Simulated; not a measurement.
BH$_{3}$O$_{2}$Cl$_{2}$: several calculations on one system

Part 1: Relaxation

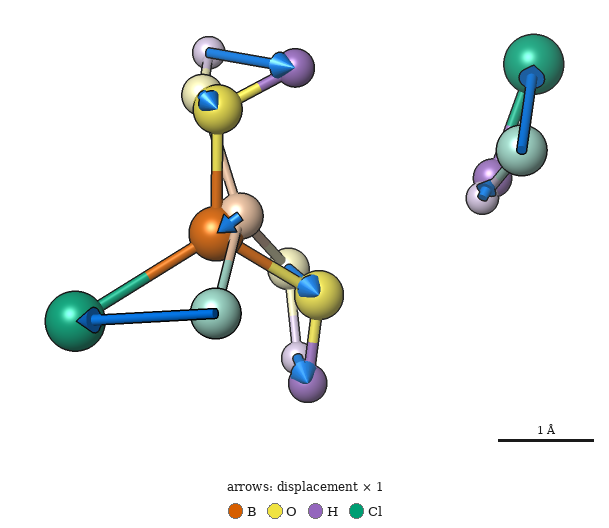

A relaxation of BH3O2Cl2. The starting structure is drawn faded, the final one solid; blue arrows show the displacements, at their true length. The two geometries are superimposed by the best rigid fit.

The picture is a ball-and-stick view, seen face on.

The run was meant to prepare an end point of a later path (reaction) calculation, from a guessed geometry; whether the relaxed structure still is that end point isn't judged here.

The calculation used RHF/def2-SVP. Settings: no spin polarisation; force threshold 0.03 eV/Å; at most 50 steps.

Which element moves most?

Answer. Chlorine: up to 1.81 Å, against 1.27 Å for hydrogen.

Describe the change and its energy.

Answer. Over 19 accepted moves (21 points after the start) the energy falls by 6.40 kcal/mol. The largest force component goes from 1.1 to 0.015 eV/Å. The line search rejected the trial steps at points 5, 12 of the run, counted from 0. The atom that moves furthest after the best rigid fit is a Cl atom (1.81 Å). By element the largest moves are Cl 1.81 Å, H 1.27 Å, O 0.81 Å, B 0.31 Å. Among the contacts that change: Cl–H 1.319 → 1.277 Å, B–O 1.379 → 1.355 Å, B–Cl 1.777 → 1.782 Å.

Limits of the set-up: the start holds two separate molecules, 2.2 Å apart at their closest, whose relative position is a soft coordinate and is computed without a dispersion correction; Hartree-Fock leaves out electron correlation.

Part 2: Relaxation

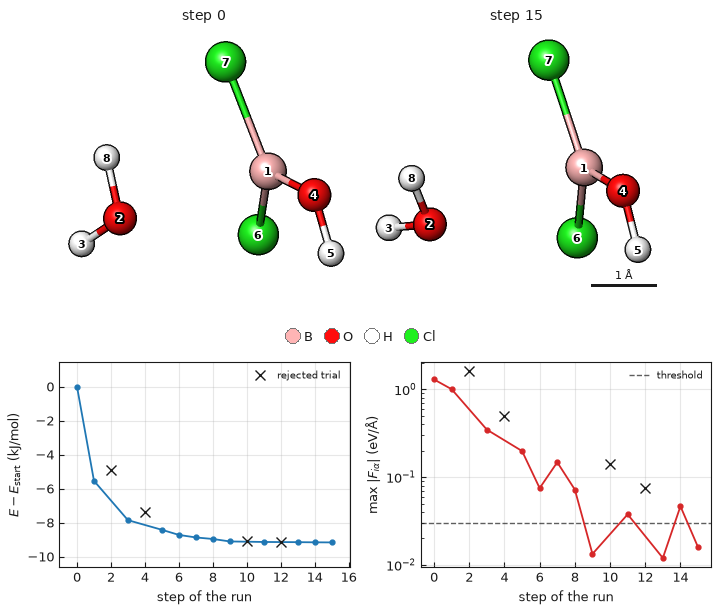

First and last geometry of a relaxation of BH₃O₂Cl₂, with the history of the run. Style: ball-and-stick. Shown at a tilt.

The run was meant to prepare an end point of a later path (reaction) calculation, from a guessed geometry; whether the relaxed structure still is that end point isn't judged here.

Level of theory: RHF/def2-SVP. (no spin polarisation; force threshold 0.03 eV/Å; at most 50 steps)

Q: Read the history and describe the run.

A: It converged. H8 moves most after the best rigid fit: 0.60 Å. Largest moves by element: H 0.60 Å, Cl 0.29 Å, O 0.12 Å, B 0.12 Å. Some distances before and after: B1–Cl7 1.828 → 1.770 Å, O2–H8 0.969 → 0.946 Å, B1–O4 1.320 → 1.326 Å, B1–Cl6 1.774 → 1.779 Å. After 11 accepted moves (15 points after the start) the energy has fallen by 9.16 kJ/mol. The largest force component goes from 1.3 to 0.016 eV/Å. The line search rejected the trial steps at points 2, 4, 10, 12 of the run, counted from 0. The forces were under the threshold at step 9 (counted from 0), but the run went on from there.

Limits of the set-up: the start holds two separate molecules, 2.6 Å apart at their closest, whose relative position is a soft coordinate and is computed without a dispersion correction; Hartree-Fock leaves out electron correlation.

Part 3: Path

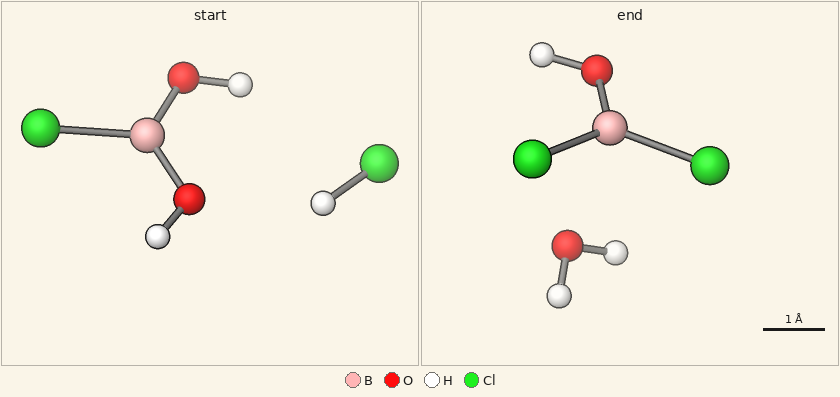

The two relaxed end points of a path for BH₃O₂Cl₂, made up at the start of BH₂O₂Cl and HCl. A ball-and-stick model, seen from a free direction.

Level of theory: RHF/def2-SVP.

Set-up: 5 movable images; climbing image; force threshold 0.05 eV/Å; iteration limit 60.

Start:
```xyz
8

B    -0.3308   -0.5437   -0.0971
O    -0.6783    0.0468    1.0718
H    -1.4389   -0.3235    1.4931
O     0.7204   -0.1347   -0.8020
H     1.1975    0.5937   -0.4268
Cl   -1.3034   -1.9051   -0.7115
Cl    1.6130    2.4434    1.4257
H     0.5919    1.7558    1.7665
```

End:
```xyz
8

B     0.1966    0.5011   -0.5814
O    -0.3257   -0.0565    2.0568
H    -1.2527    0.0298    2.2247
O     1.4119   -0.0139   -0.4577
H     1.4574   -0.9556   -0.5309
Cl   -1.1831   -0.4813   -1.1262
Cl   -0.0166    2.2463   -0.3810
H     0.0836    0.6630    2.5154
```

Question: Predict the minimum-energy path and its barrier.

Answer: The highest point, image 4, lies 1.71 eV above the start and 1.03 eV above the end; the end is at +0.68 eV relative to the start. Breaking: B1–O2 (1.35 → 1.48 at the top → 2.75 Å), Cl7–H8 (1.28 → 1.75 at the top → 3.30 Å). Forming: B1–Cl7 (3.88 → 2.49 at the top → 1.77 Å), O2–H8 (2.24 → 1.06 at the top → 0.95 Å). The band converged in 53 iterations. The largest component of the band force went from 120 to 0.043 eV/Å. The climbing image converged on the top of the path. Its vibrational analysis gives one imaginary mode (585i cm⁻¹), as a transition state must have.

Energies of the converged images:

| image | path (Å) | E (eV) |
| --- | --- | --- |
| 0 | 0.00 | 0.000 |
| 1 | 1.34 | 0.064 |
| 2 | 2.68 | 0.060 |
| 3 | 4.02 | 0.092 |
| 4 | 5.36 | 1.712 |
| 5 | 6.46 | 0.865 |
| 6 | 7.56 | 0.678 |

The geometry at the top of the path:

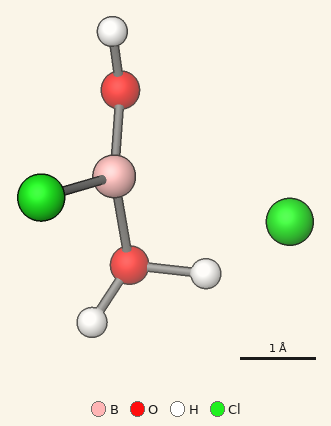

Limits of the set-up: the start holds two separate molecules, 2.2 Å apart at their closest, whose relative position is a soft coordinate and is computed without a dispersion correction; Hartree-Fock leaves out electron correlation.

Cost: 4 timed runs behind this took 27 s to 6.2 min of wall time each, on one thread of Arm Neoverse V2. Launch command: `dft run input.yaml --threads 1 --pin off --max-ram 2048MiB --backend cpu --events-out ev --progress --plain --runs-dir out`. The hosts were shared, and the program was a development build.
